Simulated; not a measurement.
**VCuS2 (NaFeO2 type): one cell, many starting occupations (series 2)**

DFT+U has many self-consistent solutions. How far apart do the states of VCuS2 (NaFeO2 type) lie when only the starting occupations change? Cell and atoms stay fixed. The cell was built by placing the elements on the sites of a structure type; the runs don't test whether it is the stable form.

Computed with an electronic-structure code (DFT PBE+U (U = 7 eV, J = 0.9 eV on V d), plane waves, PAW, unless a step's input says otherwise).

3 further runs of the same task are left out: 3 that didn't finish. Runs told in other sessions of the task aren't counted.

### 1 The structure to begin with

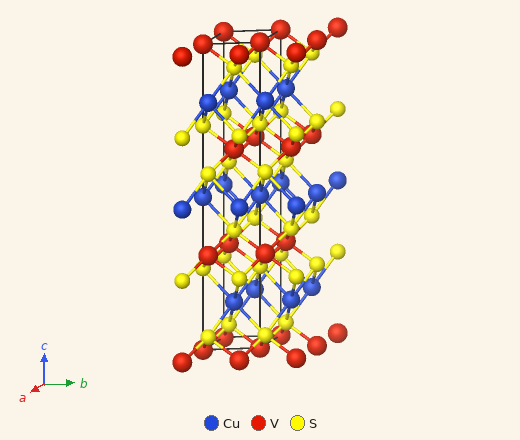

The starting structure, seen slightly off an axis (copper blue, vanadium red, sulfur yellow). 2×2×1 cells are drawn. Atoms on the faces are drawn again on the opposite ones. The cell drawn here is the conventional one.

Structure file:

```cif
data_structure
_symmetry_space_group_name_H-M 'R-3m:H'
_symmetry_Int_Tables_number 166
_cell_length_a 3.5874
_cell_length_b 3.5874
_cell_length_c 19.5355
_cell_angle_alpha 90.000
_cell_angle_beta 90.000
_cell_angle_gamma 120.000
_cell_volume 217.73
loop_
_atom_site_label
_atom_site_type_symbol
_atom_site_symmetry_multiplicity
_atom_site_Wyckoff_symbol
_atom_site_fract_x
_atom_site_fract_y
_atom_site_fract_z
_atom_site_occupancy
Cu1 Cu 3 b 0.33333 0.66667 0.16667 1
V1 V 3 a 0.00000 0.00000 0.00000 1
S1 S 6 c 0.00000 0.00000 0.26670 1
```

Magnetic order typed: ferromagnetic.

The runs: random orbitals: drawn by pairs, first filling; from atoms, default search; random orbitals: single harmonics, second filling; random orbitals: single harmonics, first filling.

An earlier series on this cell reached its lowest free state from «natural orbitals of the symmetric run, filled by rank», perhaps among other starts.

### 2 Random orbitals: drawn by pairs, first filling

The input, input.yaml:

```yaml
crystal:
  lattice:
    - [1.79370813, 1.03559787, 6.51184499]
    - [-1.79370813, 1.03559787, 6.51184499]
    - [0.0, -2.07119574, 6.51184499]
  atoms:
    - { symbol: Cu, position: [0.5, 0.5, 0.5] }
    - { symbol: V, position: [0.0, 0.0, 0.0], spin: 2.0 }
    - { symbol: S, position: [0.2667, 0.2667, 0.2667] }
    - { symbol: S, position: [0.7333, 0.7333, 0.7333] }
basis:
  ecutwfc: 420
  ecutrho_ratio: 4
kpoints:
  mp_grid: { grid: [6, 6, 6] }
hamiltonian:
  xc: pbe
  hubbard:
    sites:
      - { site: 1, l: d, u: 7.0, j: 0.9, starting_ns: [{ spin: up, occupation_matrix: s1up }, { spin: down, occupation_matrix: s1down }] }
    occupation_matrices:
      s1up:
        matrix:
          - [0.25587, 0.0, 0.0, 0.0, 0.41042]
          - [0.0, 0.495, -0.475, 0.0, 0.0]
          - [0.0, -0.475, 0.495, 0.0, 0.0]
          - [0.0, 0.0, 0.0, 0.02, 0.0]
          - [0.41042, 0.0, 0.0, 0.0, 0.73413]
      s1down:
        matrix:
          - [0.02, 0.0, 0.0, 0.0, 0.0]
          - [0.0, 0.02, 0.0, 0.0, 0.0]
          - [0.0, 0.0, 0.02, 0.0, 0.0]
          - [0.0, 0.0, 0.0, 0.02, 0.0]
          - [0.0, 0.0, 0.0, 0.0, 0.02]
    ns_hold: { iters: 12 }
scf:
  occupations: { method: gaussian, width: 0.05 }
  lower_state_search: "off"
  max_iter: 150
output:
  forces: true
  stress: true
  eigenvalues: true
  populations: true
  hubbard: { sites: [{ site: 1, l: d }] }
magnetization:
  spin_polarized: true
```

The typed matrices are held for 12 cycles.

Run with:

```
dft run input.yaml --threads 2 --pin off --max-ram 3072MiB --backend cpu --events-out ev --progress --plain --runs-dir out
```

Log:

```text
Warning: crystal.symmetry: narrowed to the stabiliser of the occupation matrices — unitary ops 12 → 2; lowered by the specified shell (site 1, l: d); largest admitted image defect 2.2e-16, smallest excluded 5.4e-1 — at a splitting's scale: the group the occupation matrices' own texture admits
Warning: RAYON_NUM_THREADS=2 ignored (pool sized by the plan → 2); use --threads N
basis.fft_grid_basis auto: the FFT boxes are laid along the combinations [[1, 0, -1], [0, 1, -1], [0, 0, 1]] of the cell's own vectors, 3.587, 3.587 and 6.833 Å long. The dense box has 24×24×48 points. Along the cell's own vectors, as sized, it would have 48×48×48, 4.00 times as many. Of the 12 symmetry operations that the crystal satisfies within crystal.symmetry.tolerance (time reversal apart; of a slab, those that keep its plane) the dense box along the cell's own vectors carries 12, and the one as laid loses 8 of those. basis.fft_grid_basis: typed keeps the cell's own vectors: state it where this run's energies or levels are differenced outside the engine with another run's, or held beside a run that keeps those vectors.
Cu: projections on atomic orbitals take those of the free atom [Ne] 3s2 3p6 3d10 4s1, of charge +0.00 (hamiltonian.pseudopotentials.projection_atoms); the dataset's partial waves leave at most 2.0e-6 of an orbital's norm unspanned inside its sphere
V: projections on atomic orbitals take those of the free atom [Ne] 3s2 3p6 3d3 4s2, of charge +0.00 (hamiltonian.pseudopotentials.projection_atoms); the dataset's partial waves leave at most 5.8e-7 of an orbital's norm unspanned inside its sphere
S: projections on atomic orbitals take those of the free atom [Ne] 3s2 3p4, of charge +0.00 (hamiltonian.pseudopotentials.projection_atoms); the dataset's partial waves leave at most 1.6e-7 of an orbital's norm unspanned inside its sphere
Engine: dft, aarch64-unknown-linux-gnu
Pseudopotentials: kind: paw
Pseudopotential: Cu, paw, valence charge 19, recommended cutoff 420 eV (normal), Cu.paw
Pseudopotential: V, paw, valence charge 13, recommended cutoff 420 eV (normal), V.paw
Pseudopotential: S, paw, valence charge 6, recommended cutoff 420 eV (normal), S.paw
Functional definition: PBE
  parameter kappa = 0.804
  parameter beta = 0.06672455060314922
  exchange = pbe_x(kappa = kappa, mu = beta*pi^2/3)
  correlation = pbe_c(beta = beta)
Crystal: 4 atoms, lattice volume = 72.577 Å³
Basis set: ecut = 420 eV, 1419 PW (Γ), FFT grids on a1−a3, a2−a3, a3, exchange–correlation on 48×48×96 points (8 copies of the dense FFT grid, shifted against one another)
Bands: 28, of which v1, the nominal top of the filled ones, is band 22 counted from 1 (21 counted from 0)
Symmetry: 2 space group operations
k-points: 112 of 216
Non-local potential: Cu, projectors of the file, l = 0: 3, l = 1: 2, l = 2: 3, l = 3: 1
Non-local potential: V, projectors of the file, l = 0: 3, l = 1: 2, l = 2: 3, l = 3: 1
Non-local potential: S, projectors of the file, l = 0: 2, l = 1: 2, l = 2: 2
PAW form: soft (Blöchl's): semilocal exchange-correlation on the pseudo side does not see the compensation charge
PAW one-centre angular grid: Cu, 590 points (default); XC on 64 Gauss nodes
PAW one-centre angular grid: V, 590 points (default); XC on 64 Gauss nodes
PAW one-centre angular grid: S, 110 points (default); XC on 64 Gauss nodes
Initial density: superposition of atomic densities (chi_scale 0.1, normalization cell, long waves kept (reshape's long-wave potential 0.10 eV rms))
Starting moments: Σ|m| = 2 μB on 1 of 4 sites
Initial wavefunctions: pseudopotential atomic-orbital guess
Functional: x = pbe(κ = 0.804, μ = 0.2195149727645171), c = pbe(β = 0.06672455060314922)
SCF iter   1: F=—  HF=-11341.479881 eV  |F-HF|=—  |Δ(HF+E_count)|=         —  Δρ=2.88e-1 (↑2.88e-1 ↓2.36e-1)  dr2=2.93e2  dr2_m=9.48e-1  M=2.571 μB ∫|m|=3.088 μB  β_m=1.00  ethr=3.10e-3  ⟨swp⟩=5.1  Hψ=24806  notcnv=0
preconditioner: auto → Kerker (q_TF=auto, 2.510 Å⁻¹)  [metal: Δε(μ)=0.001 eV  Ē_g=6.416 eV  σ=0.050 eV  W_gap=0.01  n_scr=22 (ndim 8)  ℏωp=23.1 eV  f_vac=0.000  D(μ)=19.25/eV (n_scr^D=398)]
spin=Collinear: Kerker preconditioning applied to the charge; magnetization (m = ρ↑ − ρ↓) channel mixes plain (no charge-response kernel on spin).
SCF iter   2: F=—  HF=-11351.758944 eV  |F-HF|=—  |Δ(HF+E_count)|=    1.03e1  Δρ=1.78e-1 (↑1.78e-1 ↓1.25e-1)  dr2=3.96e1  dr2_m=9.08e-1  M=1.796 μB ∫|m|=1.907 μB  β_m=0.30  ethr=3.10e-3  ⟨swp⟩=4.2  Hψ=22017  notcnv=0  defer=132
SCF iter   3: F=—  HF=-11339.823469 eV  |F-HF|=—  |Δ(HF+E_count)|=    1.19e1  Δρ=9.77e-2 (↑9.77e-2 ↓6.57e-2)  dr2=1.25e1  dr2_m=2.57e-1  M=1.978 μB ∫|m|=2.057 μB  β_m=0.30  ethr=3.10e-3  ⟨swp⟩=3.1  Hψ=17402  notcnv=0  defer=332
SCF iter   4: F=—  HF=-11337.498365 eV  |F-HF|=—  |Δ(HF+E_count)|=    2.33e0  Δρ=3.65e-2 (↑3.65e-2 ↓2.95e-2)  dr2=2.61e0  dr2_m=6.10e-2  M=2.002 μB ∫|m|=2.492 μB  β_m=1.00  ethr=3.10e-3  ⟨swp⟩=3.2  Hψ=16207  notcnv=0  defer=362
SCF iter   5: F=—  HF=-11337.234534 eV  |F-HF|=—  |Δ(HF+E_count)|=   2.64e-1  Δρ=3.64e-2 (↑3.64e-2 ↓1.83e-2)  dr2=1.42e0  dr2_m=7.11e-2  M=2.000 μB ∫|m|=2.248 μB  β_m=0.30  ethr=3.10e-3  ⟨swp⟩=2.4  Hψ=14096  notcnv=0  defer=328
SCF iter   6: F=—  HF=-11337.012088 eV  |F-HF|=—  |Δ(HF+E_count)|=   2.22e-1  Δρ=1.01e-2 (↑1.01e-2 ↓5.87e-3)  dr2=1.29e-1  dr2_m=1.72e-2  M=2.000 μB ∫|m|=2.335 μB  β_m=1.00  ethr=3.10e-3  ⟨swp⟩=2.0  Hψ=10374  notcnv=0  defer=358
SCF iter   7: F=—  HF=-11337.011888 eV  |F-HF|=—  |Δ(HF+E_count)|=   2.00e-4  Δρ=9.84e-3 (↑9.84e-3 ↓4.10e-3)  dr2=1.51e-1  dr2_m=6.42e-3  M=2.000 μB ∫|m|=2.258 μB  β_m=0.30  ethr=2.92e-4  ⟨swp⟩=3.0  Hψ=12571  notcnv=0  defer=338
SCF iter   8: F=—  HF=-11336.984940 eV  |F-HF|=—  |Δ(HF+E_count)|=   2.69e-2  Δρ=1.91e-3 (↑1.91e-3 ↓1.74e-3)  dr2=6.28e-3  dr2_m=1.64e-4  M=2.000 μB ∫|m|=2.306 μB  β_m=1.00  ethr=2.92e-4  ⟨swp⟩=2.6  Hψ=10270  notcnv=0  defer=338
SCF iter   9: F=—  HF=-11336.996507 eV  |F-HF|=—  |Δ(HF+E_count)|=   1.16e-2  Δρ=1.32e-3 (↑1.32e-3 ↓1.02e-3)  dr2=4.65e-3  dr2_m=3.41e-5  M=2.000 μB ∫|m|=2.309 μB  β_m=1.00  ethr=1.43e-5  ⟨swp⟩=2.0  Hψ=11969  notcnv=0  defer=337
SCF iter  10: F=—  HF=-11336.998459 eV  |F-HF|=—  |Δ(HF+E_count)|=   1.95e-3  Δρ=2.08e-3 (↑2.08e-3 ↓1.65e-3)  dr2=1.07e-2  dr2_m=5.54e-5  M=2.000 μB ∫|m|=2.315 μB  β_m=1.00  ethr=1.06e-5  ⟨swp⟩=2.2  Hψ=9843  notcnv=0  defer=336
[... 19 lines left out ...]
spin-set hold released at iteration 27 (site moments' squared step at or under half its running peak, from the soft ceiling on): the magnetisation degrees of freedom join the quasi-Newton model from the next iteration; the mixer history was flushed
[... 27 lines left out ...]
SCF iter  55: F=—  HF=-11339.422272 eV  |F-HF|=—  |Δ(HF+E_count)|=   2.74e-3  Δρ=7.10e-4 (↑7.10e-4 ↓7.38e-5)  dr2=1.28e-4  dr2_m=8.19e-5  M=2.000 μB ∫|m|=2.139 μB  β_m=1.00  ethr=2.96e-8  ⟨swp⟩=3.7  Hψ=16896  notcnv=0  defer=317
SCF iter  56: F=—  HF=-11339.423349 eV  |F-HF|=—  |Δ(HF+E_count)|=   1.08e-3  Δρ=5.74e-4 (↑5.74e-4 ↓8.02e-5)  dr2=9.95e-5  dr2_m=5.23e-5  M=2.000 μB ∫|m|=2.133 μB  β_m=0.76  ethr=2.96e-8  ⟨swp⟩=2.7  Hψ=11237  notcnv=0  defer=317
SCF iter  57: F=—  HF=-11339.424533 eV  |F-HF|=—  |Δ(HF+E_count)|=   1.18e-3  Δρ=4.61e-4 (↑4.61e-4 ↓5.83e-5)  dr2=5.17e-5  dr2_m=3.51e-5  M=2.000 μB ∫|m|=2.125 μB  β_m=0.32  ethr=2.96e-8  ⟨swp⟩=3.1  Hψ=11796  notcnv=0  defer=317
SCF iter  58: F=—  HF=-11339.425598 eV  |F-HF|=—  |Δ(HF+E_count)|=   1.07e-3  Δρ=2.12e-4 (↑2.12e-4 ↓5.52e-5)  dr2=1.24e-5  dr2_m=7.80e-6  M=2.000 μB ∫|m|=2.117 μB  ethr=2.96e-8  ⟨swp⟩=6.5  Hψ=27712  notcnv=0
Mixer restart at iter 58: flushing history
iteration 58: the SCF's residuals had fallen too slowly under its mixing. It goes on by minimising its free energy, and can end on another state than longer mixing would; under `scf.algorithm: density_mixing` no SCF does so, but by `scf.convergence.dm_fallback`
SCF iter  59: F=—  HF=-11339.426730 eV  |F-HF|=—  |Δ(HF+E_count)|=   1.13e-3  Δρ=1.57e-4 (↑1.55e-4 ↓1.57e-4)  dr2=2.24e-5  dr2_m=8.65e-6  M=2.000 μB ∫|m|=2.114 μB  ethr=2.82e-8  ⟨swp⟩=3.9  Hψ=37149  notcnv=0
SCF iter  60: F=—  HF=-11339.426984 eV  |F-HF|=—  |Δ(HF+E_count)|=   2.54e-4  Δρ=5.47e-5 (↑5.47e-5 ↓3.77e-5)  dr2=4.09e-6  dr2_m=3.11e-7  M=2.000 μB ∫|m|=2.114 μB  ethr=2.82e-8  ⟨swp⟩=3.4  Hψ=23365  notcnv=0
SCF iter  61: F=—  HF=-11339.426985 eV  |F-HF|=—  |Δ(HF+E_count)|=   9.11e-7  Δρ=8.00e-6 (↑8.00e-6 ↓5.92e-6)  dr2=9.65e-8  dr2_m=6.43e-9  M=2.000 μB ∫|m|=2.114 μB  ethr=2.27e-10  ⟨swp⟩=4.2  Hψ=26653  notcnv=0
SCF iter  62: F=-11339.426986 eV  HF=-11339.426986 eV  |F-HF|=3.76e-9  |Δ(HF+E_count)|=   6.16e-7  Δρ=3.20e-6 (↑2.94e-6 ↓3.20e-6)  dr2=1.15e-8  dr2_m=2.55e-9  M=2.000 μB ∫|m|=2.114 μB  ethr=2.19e-10  ⟨swp⟩=2.9  Hψ=24179  notcnv=0
SCF iter  63: F=-11339.426986 eV  HF=-11339.426986 eV  |F-HF|=3.75e-9  |Δ(HF+E_count)|=  5.46e-12  Δρ=3.20e-6 (↑2.94e-6 ↓3.20e-6)  dr2=1.15e-8  dr2_m=2.55e-9  M=2.000 μB ∫|m|=2.114 μB  ethr=2.62e-11  ⟨swp⟩=1.8  Hψ=24067  notcnv=0
WARN: hamiltonian.hubbard: on 1 of 2 specified blocks the occupation matrix of this SCF's result fails the test of the specified filling. At site 1 ↑ (sites count from 0 in the list of atoms of the cell that this SCF solves) the least filled combination of the orbitals specified full has occupation 0.357, and the fullest combination of the orbitals specified empty has occupation 0.906; the filling counts as kept where the first is at least 0.75 and exceeds the second by more than 0.25. The state of this SCF's result may not hold the specified filling, though these bounds can also misjudge a state that does. This warning does not say which state is lower in energy, or whether the specified filling is a self-consistent state at all; see hamiltonian.hubbard.sites[].starting_ns, Limitations, and scf.initial_density.shell_occupations in the input reference
SCF 1 converged in 63 iterations: F = -11339.426986 eV  dr2 = 1.15e-8
SCF converged after 63 iterations
Stability not told: the SCF's own minimisation came to no verdict on its close; the lowest value that the minimisation read is 2.6e-2 (residual 1.6e-3): no lower mode is shown, and none is ruled out
Magnetization: 2.0000 μB (23.0000 up, 21.0000 down)
Absolute magnetization: 2.1139 μB (∫|ρ↑−ρ↓|, with the PAW one-centre terms)
Spin contamination: 0.0107 ħ² per cell (⟨S²⟩ above its minimum at these occupations)
Per-site moments (μB) at R_I (Å): [(-0.0010823298611784594, 1.174630797467061), (1.7384388169672529, 1.0090934701307772), (-0.017526502440744968, 1.0090934701307772), (-0.01752650244074472, 1.0090934701307772)]
Free energy (F): -11339.426986 eV
Harris-Foulkes:  -11339.426986 eV  (|F-HF|=3.75e-9)
Internal energy: -11339.426986 eV  (E = F + TS)
E sigma→0 (E₀):  -11339.426986 eV
Fermi energy:    9.430247 eV
--- Per-component energies (eV) ---
  E_band       = -709.956165
  E_kinetic    = 846.690142
  E_local      = -6960.850765  (includes V_loc(G=0)·N_el)
  E_nonlocal   = 424.458034
  E_hartree    = 3064.533247
  E_xc         = -409.574440
  E_vxc        = -449.391350  (∫ρ·V_xc dr)
  E_hubbard    = 2.855323  (on-site DFT+U / exact-exchange correction)
  E_vhub       = -4.565773  (the Hubbard potential's part of the band-sum identity)
  E_paw        = -3996.124892  (= ΣΔE_a)
  E_vpaw       = -695.364157  (= ΣTr[D̂ρ^β])
  E_aug_tail   = 0.000541  (compensation charges beyond the density's cutoff)
  E_ewald      = -4311.414177
  E_smearing   = -0.000000  (= −TS)
  E_closure    = -0.000000  (closes the sum)
  Σ components = -11339.426986   (vs F -11339.426986, Δ=0.00e0)
--- DFT+U+J on-site energies (Liechtenstein; fll double counting; per corrected site; eV) ---
  site 1 (l=d): U=7.0000  J=0.9000  Tr N=3.3693  E_int=28.852636  E_dc=25.997313  E_U=2.855323
--- Specified on-site occupations, and those of the state reported ---
  electrons in the specified blocks: 2.1000 specified, 3.3693 found
  site 1 (l=d) ↑: largest change of an orbital's occupation 0.9208; electrons 2.0000 specified, 2.6874 found; spectral distance 0.4271
  site 1 (l=d) ↓: largest change of an orbital's occupation 0.2538; electrons 0.1000 specified, 0.6819 found; spectral distance 0.3619
--- Forces (eV/Å), atoms counted from 1 ---
  atom   1  Cu     0.00000000     0.00000000     0.00000000
  atom   2  V      0.00000000     0.00000000     0.00000000
  atom   3  S      0.00003062     0.00020151    -1.65503237
  atom   4  S     -0.00003062    -0.00020151     1.65503237
  max |Σ_I F_I| component: 0.00e0 eV/Å
--- Stress (GPa, compression-positive) ---
        2.392737      -0.000343      -0.000108
       -0.000341       2.397293      -0.000740
       -0.000130      -0.000865      -3.272944
  P = ⅓ Tr σ = 0.5057 GPa (5.057 kbar)
--- Band table (eV; the first three rows and the last of 224) ---
  k-point 0 ↑: bands = ["-101.7987", "-59.2321", "-59.2292", "-59.2292", "-57.1514", "-31.1004", "-30.8807", "-30.8804", "-4.9545", "-3.4324", "3.1795", "3.8087", "3.8088", "5.9037", "5.9050", "7.5128", "7.6696", "7.8536", "7.8537", "7.9440", "7.9440", "8.1934", "8.1934", "10.0674", "11.3609", "12.1734", "12.1748", "13.5947"]
  k-point 1 ↑: bands = ["-101.7987", "-59.2321", "-59.2294", "-59.2292", "-57.1509", "-31.0989", "-30.8897", "-30.8830", "-4.6782", "-3.3559", "3.4119", "3.6170", "3.8270", "5.3702", "5.8959", "6.8080", "7.2937", "7.6884", "7.7390", "7.9157", "7.9389", "8.3589", "8.6047", "10.1929", "11.1393", "11.8502", "12.2425", "14.6025"]
  k-point 2 ↑: bands = ["-101.7987", "-59.2321", "-59.2298", "-59.2293", "-57.1496", "-31.0959", "-30.9086", "-30.8875", "-3.9923", "-3.2174", "2.5501", "3.8085", "4.5381", "4.5865", "5.8111", "6.0780", "6.6666", "7.3200", "7.7130", "8.0452", "8.0729", "8.3483", "8.4982", "10.4279", "10.9838", "11.4998", "13.0800", "14.0732"]
  k-point 111 ↓: bands = ["-101.8084", "-59.2473", "-59.2352", "-59.2352", "-55.2948", "-29.5792", "-28.8881", "-28.8868", "-4.7795", "-3.6478", "4.5917", "5.1679", "6.1683", "6.1686", "7.2993", "7.2993", "7.7863", "7.8924", "7.8924", "8.7892", "8.7892", "11.4282", "11.8652", "11.8657", "12.5210", "13.3920", "13.3922", "14.3464"]
Occupation matrices written to <dir>
--- Löwdin populations: 4 sites ---
  site symbol       q [e]    m [muB]
     0     Cu     18.4431     0.0076
     1      V     11.9111     2.0336
     2      S      6.7167    -0.0297
     3      S      6.7167    -0.0297
  spilling = 0.004825 (of n_electrons = 44.000000)
--- Occupation matrices: 1 shell (run DFT+U table (all-electron-ortho-atomic); ε = 2.00e-2, under-converged) ---
  V1 d_3D: site group D3d (-3m)
  V1 d_3D up     Tr n = 2.6874  λ = 0.065 0.319 0.320 0.992 0.992  [z2 1.00 (T2g 1.00) A1g(1.00) | 2× xy 0.28 (Eg 0.95) Eg(1.00) | 2× xz 0.28 (T2g 0.95) Eg(1.00)]
  V1 d_3D dn     Tr n = 0.6819  λ = 0.038 0.038 0.058 0.274 0.274  [2× xy 0.32 (T2g 1.00) Eg(1.00) | z2 1.00 (T2g 1.00) A1g(1.00) | 2× xz 0.32 (Eg 1.00) Eg(1.00)]
  specified occupation → V1 d_3D up: matrix, ‖Δ‖_F = 1.3121, Tr Δ = -0.6874, displaced = 1.3170, d_λ = 0.4271; orbital distance = 1.4910
  specified occupation → V1 d_3D dn: matrix, ‖Δ‖_F = 0.3619, Tr Δ = -0.5819, displaced = 0.2910, d_λ = 0.3619; orbital distance = 0.0000
  Tr n, λ and their labels are of the run-group-symmetrised matrices; stabiliser: 12 of 24 elements of G0×{1,Θ} (closed), max defect 2.1e-3 at τ = 4.8e-3
```

Wall time 5.2 min (2 threads of Arm Neoverse N1, shared host); peak memory 1.3 GiB.

It ends with a gap on the mesh of 1.28 eV, pressure 0.5 GPa, moments in spheres V 1.74 μB, largest force component 1.66 eV/Å, 2 symmetry operations imposed. The program reports that the typed filling wasn't kept.

The shells' filling, with natural orbitals sorted by occupation:

| shell | channel | electrons | over 0.8 | 0.2 to 0.8 | under 0.2 |
| --- | --- | --- | --- | --- | --- |
| V 3d (atom 2) | up | 2.69 | 2 | 2 | 1 |
| V 3d (atom 2) | down | 0.68 | 0 | 2 | 3 |

(Part 1 of 4 ends here.)
